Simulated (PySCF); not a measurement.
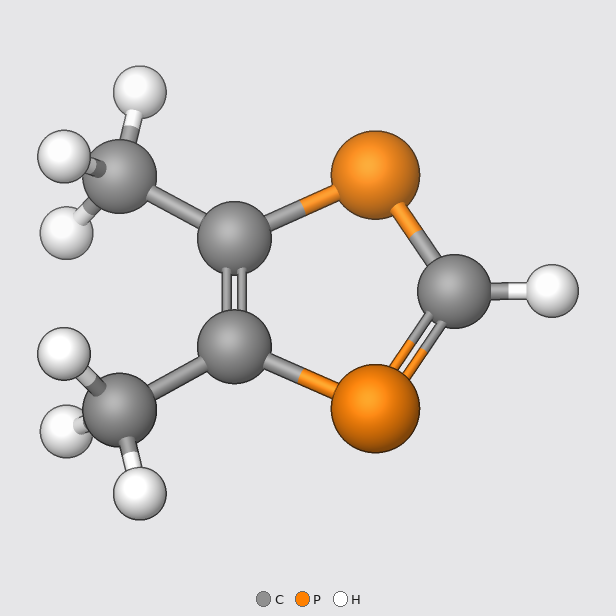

Charge −1, singlet. The geometry was computed by an optimisation with GFN2-xTB. No frequency run is at hand to confirm it as a minimum. Level of theory: CAM-B3LYP/def2-SVPD, gas phase (PySCF 2.14.0).

What is the HOMO energy (Kohn–Sham orbital)?

−1.71 eV.

Estimate the mean static polarisability.

121.7 bohr³.

The geometry is semi-empirical. Around P such bond lengths and angles can be off by a tenth of an ångström or more and by several degrees, and values that hang on the shape move with them.

The TDDFT CAM-B3LYP/def2-SVPD run behind this (14 atoms in its input) took 36 s of wall time on one thread of Arm Neoverse V1, with a peak memory of 0.94 GiB. The host was shared with other jobs.
